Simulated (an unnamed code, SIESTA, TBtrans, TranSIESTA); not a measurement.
# Transport through 3 layers of BaO(001) between Ca(100) leads (relaxed at zero bias, lead layers held)

Aim: how much does the transmission of 3 layers of BaO(001) between Ca(100) leads (relaxed at zero bias, lead layers held) hang on the level of theory, and what does each level cost? The current runs along the third cell vector; the first and last atoms are layers of the leads.

Calculated with SIESTA 5.4.2, the unnamed code, TranSIESTA 5.4.2 and TBtrans 5.4.2; PBE, numerical atomic orbitals (DZP), PseudoDojo norm-conserving files converted to PSML; other levels are named step by step, in the first sound run; inputs show where later runs differ.

## Step 1: The structure

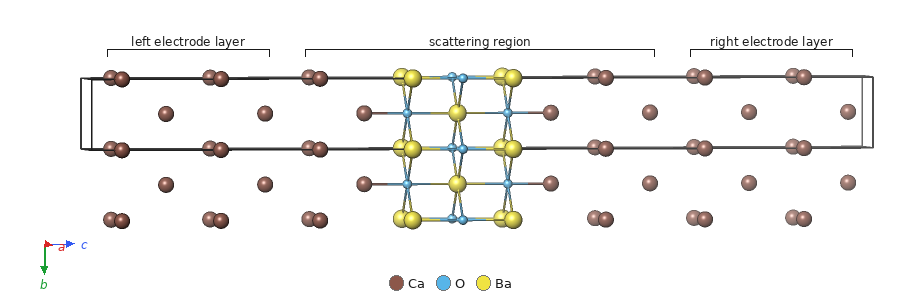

The cell as given, from the side, with the c axis across the page (calcium brown, oxygen blue, barium yellow). 1×2×1 cells are drawn. Some periodic images of atoms are drawn too.

The cell holds 19 atoms: 13 Ca, 3 O and 3 Ba. Cell: a = 3.903 Å, b = 3.903 Å, c = 43.520 Å, α = 90.0°, β = 90.0°, γ = 90.0°. Regions: left electrode layer, 4 atoms (4 Ca); scattering region, 11 atoms (5 Ca, 3 O and 3 Ba); right electrode layer, 4 atoms (4 Ca). The structure's axis is c.

## Step 2: Relaxation with the leads held

Contact distances set the coupling to the leads, so they are relaxed before any transport step; the lead layers are held so that they stay copies of the electrode cell.

The input, RELAX.fdf:

```
SystemLabel RELAX
NumberOfAtoms 19
NumberOfSpecies 3
%block ChemicalSpeciesLabel
  1 20 Ca
  2 8 O
  3 56 Ba
%endblock ChemicalSpeciesLabel
LatticeConstant 1.0 Ang
%block LatticeVectors
  3.903229 0.000000 0.000000
  0.000000 3.903229 0.000000
  0.000000 0.000000 43.520000
%endblock LatticeVectors
AtomicCoordinatesFormat Ang
%block AtomicCoordinatesAndAtomicSpecies
  0.000000 0.000000 1.380000 1
  1.951615 1.951615 4.140000 1
  0.000000 0.000000 6.900000 1
  1.951615 1.951615 9.660000 1
  0.000000 0.000000 12.420000 1
  1.951615 1.951615 15.180000 1
  1.951615 1.951615 17.580000 2
  0.000000 0.000000 17.580000 3
  0.000000 0.000000 20.380000 2
  1.951615 1.951615 20.380000 3
  1.951615 1.951615 23.180000 2
  0.000000 0.000000 23.180000 3
  1.951615 1.951615 25.580000 1
  0.000000 0.000000 28.340000 1
  1.951615 1.951615 31.100000 1
  0.000000 0.000000 33.860000 1
  1.951615 1.951615 36.620000 1
  0.000000 0.000000 39.380000 1
  1.951615 1.951615 42.140000 1
%endblock AtomicCoordinatesAndAtomicSpecies
XC.Functional GGA
XC.Authors PBE
PAO.BasisSize DZP
PAO.EnergyShift 0.01 Ry
PAO.SplitNorm 0.15
Mesh.Cutoff 300 Ry
ElectronicTemperature 800 K
Spin non-polarized
MaxSCFIterations 100
SCF.MustConverge false
SCF.DM.Tolerance 0.0002
SCF.H.Tolerance 0.002 eV
SCF.Mixer.Method Pulay
SCF.Mixer.Weight 0.05
SCF.Mixer.History 10
WriteMullikenPop 1
%block kgrid.MonkhorstPack
  8 0 0 0.0
  0 8 0 0.0
  0 0 2 0.0
%endblock kgrid.MonkhorstPack
Diag.ParallelOverK true
MD.TypeOfRun Broyden
MD.Steps 40
MD.MaxForceTol 0.05 eV/Ang
MD.MaxDispl 0.15 Ang
Geometry.Must.Converge false
WriteForces true
WriteMDXmol true
%block Geometry.Constraints
  atom [1 -- 4]
  atom [16 -- 19]
%endblock Geometry.Constraints
```

The run is started by

```bash
$ OMP_NUM_THREADS=1 mpirun -n 4 siesta RELAX.fdf > relax.out
```

The log of the run:

```text
[set-up: chosen lines alone; mixer, timer, moment and ruler lines and repeats of a warning are left out throughout]
                           *  WELCOME TO SIESTA  *
reinit: Reading from file RELAX.fdf
reinit: System Label: RELAX
Semicore shell(s) with  8 electrons included in the valence for Ca
Semicore shell(s) with  8 electrons included in the valence for Ba
%block PAO.Basis                 # Define Basis set
# WARNING: This information might be incomplete!
Ca                    4                    # Species label, number of l-shells
 n=3   0   1                         # n, l, Nzeta
   3.189
   1.000
 n=4   0   2                         # n, l, Nzeta
   8.412      6.393
   1.000      1.000
 n=3   1   1                         # n, l, Nzeta
   3.626
   1.000
 n=4   1   1                         # n, l, Nzeta
   8.412
   1.000
O                     2                    # Species label, number of l-shells
 n=2   0   2                         # n, l, Nzeta
   3.532      2.299
   1.000      1.000
 n=2   1   2 P   1                   # n, l, Nzeta, Polarization, NzetaPol
   4.300      2.782
   1.000      1.000
Ba                    4                    # Species label, number of l-shells
 n=5   0   1                         # n, l, Nzeta
   3.968
   1.000
 n=6   0   2                         # n, l, Nzeta
   9.372      7.261
   1.000      1.000
 n=5   1   1                         # n, l, Nzeta
   4.677
   1.000
 n=6   1   1                         # n, l, Nzeta
   9.372
   1.000
%endblock PAO.Basis
siesta: System type = bulk
initatomlists: Number of atoms, orbitals, and projectors:     19   183   327
redata: Spin configuration                          = none
redata: Mesh Cutoff                                 =   300.0000 Ry
redata: Max. number of SCF Iter                     =      100
Total number of electrons:   178.000000
siesta: k-grid: Number of k-points = 77
  [ 1 -- 4 ]
  [ 16 -- 19 ]
                        Begin Broyden opt. move =      0
Attempting to read DM from file... Failed...
InitMesh: MESH = 48 x 48 x 480 = 1105920
InitMesh: Mesh cutoff (required, used) =   300.000   336.207 Ry
[...]
iscf     Eharris(eV)        E_KS(eV)     FreeEng(eV)     dDmax    Ef(eV) dHmax(eV)
   scf:    1   -17208.373539   -17298.975892   -17299.116496  1.253079 -3.060703 30.827533
   scf:    2   -17178.711359   -17268.832445   -17268.975800  0.665075 -3.161864 45.087833
   scf:    3   -17244.201865   -17297.959592   -17298.098209  0.764247 -3.088537 31.505955
   scf:    4   -17318.229156   -17311.883359   -17312.017190  0.213002 -3.143652 12.088985
   scf:    5   -17319.316982   -17316.774993   -17316.906630  0.334202 -3.189395  3.183813
   scf:    6   -17317.388507   -17317.176037   -17317.308798  0.103111 -3.174824  3.232024
   scf:    7   -17317.240921   -17317.217426   -17317.350470  0.015309 -3.170710  2.825969
   scf:    8   -17317.292003   -17317.339982   -17317.475396  0.069298 -3.138284  1.756795
   scf:    9   -17317.447162   -17317.405809   -17317.541691  0.042769 -3.130878  1.328541
   scf:   10   -17317.412843   -17317.424365   -17317.561562  0.050854 -3.125014  2.101668
   scf:   11   -17317.487751   -17317.459400   -17317.596039  0.014273 -3.132919  1.481153
   scf:   12   -17317.426804   -17317.444188   -17317.581185  0.009228 -3.127620  1.735037
[... 293 or more further cycles, with the geometry moves between them ...]
   scf:    4   -17319.548836   -17317.349936   -17317.482037  0.121236 -3.237267  5.533306
   scf:    5   -17317.580823   -17317.479166   -17317.610884  0.014103 -3.237203  4.919170
   scf:    6   -17317.949262   -17317.748937   -17317.879398  0.022153 -3.235793  2.838327
   scf:    7   -17317.882901   -17317.822200   -17317.952175  0.011645 -3.233842  1.994945
   scf:    8   -17317.893936   -17317.861915   -17317.991540  0.009507 -3.231561  1.337781
   scf:    9   -17317.893862   -17317.879557   -17318.008979  0.006660 -3.228306  0.909462
   scf:   10   -17317.899215   -17317.892078   -17318.021238  0.006221 -3.226777  0.330918
mix: Pulay -- inversion failed, > SVD [rank/size] 4 / 9
   scf:   11   -17317.888790   -17317.890551   -17318.019772  0.001217 -3.226292  0.455170
   scf:   12   -17317.895473   -17317.893493   -17318.022627  0.002929 -3.224156  0.233062
   scf:   13   -17317.893118   -17317.894321   -17318.023289  0.004171 -3.223408  0.126738
   scf:   14   -17317.894454   -17317.894505   -17318.023531  0.001372 -3.223305  0.001702
   scf:   15   -17317.894505   -17317.894505   -17318.023531  0.000015 -3.223317  0.000806
SCF Convergence by DM+H criterion
max |DM_out - DM_in|         :     0.0000153171
max |H_out - H_in|      (eV) :     0.0008059509
SCF cycle converged after 15 iterations
[...]
siesta: E_KS(eV) =           -17317.8945
[...]
Max    0.028963    constrained
[...]
outcoor: Relaxed atomic coordinates (Ang):
[...]
siesta: Final energy (eV):
siesta:  Band Struct. =   -4280.694071
siesta:       Kinetic =    6038.563753
siesta:       Hartree =    8664.035940
siesta:         Edftu =       0.000000
siesta:       Eso     =       0.000000
siesta:    Ext. field =       0.000000
siesta:         Exch. =   -3214.006295
siesta:         Corr. =    -242.418989
siesta:     Bulk bias =       0.000000
siesta:   Exch.-corr. =   -3456.425283
siesta:  Ion-electron =  -24417.520754
siesta:       Ion-ion =   -4146.548161
siesta:       Ekinion =       0.000000
siesta: D3 dispersion =       0.000000
siesta:         Total =  -17317.894505
siesta:         Fermi =      -3.223317
siesta: Atomic forces (eV/Ang):
siesta:      1    0.000001    0.000001   -0.007508
siesta:      2   -0.000001   -0.000001    0.013408
siesta:      3    0.000001    0.000001    0.003702
siesta:      4   -0.000001   -0.000001   -0.197071
siesta:      5    0.000000    0.000000    0.006290
siesta:      6    0.000001    0.000001    0.012029
siesta:      7    0.000000    0.000001    0.002537
siesta:      8   -0.000000   -0.000001    0.015120
siesta:      9    0.000000    0.000001   -0.002077
siesta:     10    0.000001    0.000001    0.006965
siesta:     11    0.000001    0.000001   -0.010473
siesta:     12    0.000000    0.000000   -0.004663
siesta:     13   -0.000001   -0.000000    0.028963
siesta:     14    0.000000    0.000000    0.020895
siesta:     15    0.000000    0.000000    0.008958
siesta:     16    0.000001    0.000001    0.113158
siesta:     17   -0.000001   -0.000001   -0.019339
siesta:     18    0.000001    0.000001    0.010192
siesta:     19   -0.000001   -0.000001   -0.001278
siesta: ----------------------------------------
siesta:    Tot    0.000003    0.000003   -0.000193
[...]
WARNING: BASIS_ENTHALPY and BASIS_HARRIS_ENTHALPY files are deprecated. They will be removed in future releases.
[...]
Mulliken Atomic Populations:
Atom #   charge [q] valence [e]  Species
     1     0.002728    9.997272  Ca
     2     0.003369    9.996631  Ca
     3     0.011276    9.988724  Ca
     4     0.011357    9.988643  Ca
     5     0.077557    9.922443  Ca
     6    -0.285200   10.285200  Ca
     7    -0.929036    6.929036  O
     8     1.106740    8.893260  Ba
     9    -1.016036    7.016036  O
    10     1.015671    8.984329  Ba
    11    -0.928511    6.928511  O
    12     1.106419    8.893581  Ba
    13    -0.284380   10.284380  Ca
    14     0.086391    9.913609  Ca
    15     0.006533    9.993467  Ca
    16     0.004265    9.995735  Ca
    17     0.007572    9.992428  Ca
    18     0.002840    9.997160  Ca
    19     0.000444    9.999556  Ca
--------------------
 Total     0.000000
[...]
Job completed
Job completed
```

The job ended after 8.6 min (4 MPI ranks of Arm Neoverse V1, shared host; peak memory 1.2 GiB).

Step by step:

| step | energy less that of the first step (eV) |
| --- | --- |
| 1 | 0.0000 |
| 2 | -0.1035 |
| 3 | -0.3027 |
| 4 | -0.3020 |
| 5 | -0.3445 |
| 6 | -0.3402 |
| 7 | -0.3774 |
| 8 | -0.3136 |
| 9 | -0.3937 |
| 10 | -0.3927 |
| 11 | -0.3939 |
| 12 | -0.3947 |
| 13 | -0.3953 |
| 14 | -0.3953 |

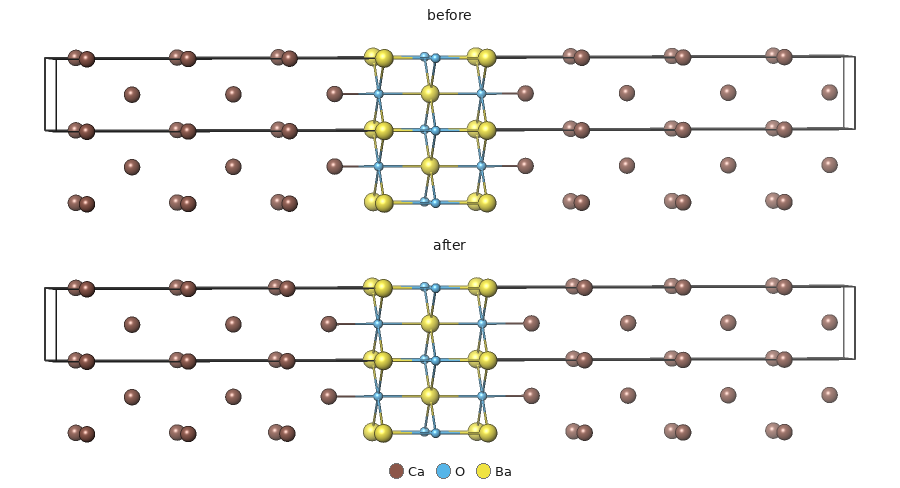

The structure before and after the relaxation, drawn at the same scale.

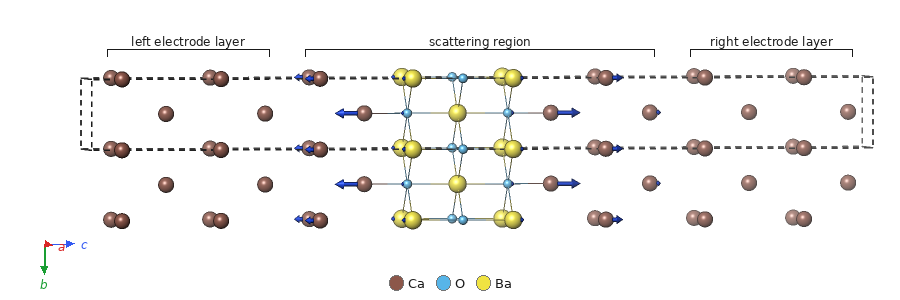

Displacements in the relaxation, exaggerated; the longest in the cell stands for 0.32 Å. 1×2×1 cells are drawn. Some periodic images of atoms are drawn too.

The atoms that moved most (Å):

```
atom     dx     dy      dz  length
Ca13  0.000  0.000   0.324   0.324
 Ca6  0.000  0.000  -0.323   0.323
Ca14  0.000  0.000   0.151   0.151
 Ca5  0.000  0.000  -0.125   0.125
Ca15  0.000  0.000   0.063   0.063
 Ba8  0.000  0.000  -0.051   0.051
Ba12  0.000  0.000   0.049   0.049
 O11  0.000  0.000   0.037   0.037
```

This step gave:

```
free energy                            : -17318.0235 eV
Fermi energy                           : -3.223 eV
orbitals                               : 183
largest force component on a free atom : 0.02896 eV/Å
geometry steps                         : 15
```

The path lists 14 of the run's 15 geometries; the energy of the last one is missing from the table. From the first geometry to the last the energy changes by -0.396 eV.

(Continued in part 2 of 6.)

[Logs are printed without paths, hosts, clocks, repeated set-up lines and the standing remarks that a program may print on its own settings, such as how far it seeks lower states.]

[Hosts, paths, dates, database ids (printed as entryN), source tags and the programs' standing remarks are cut or masked in the printed files.]

[The hand estimate by Mott's formula is printed only where it lies within 25 % of the full integral.]
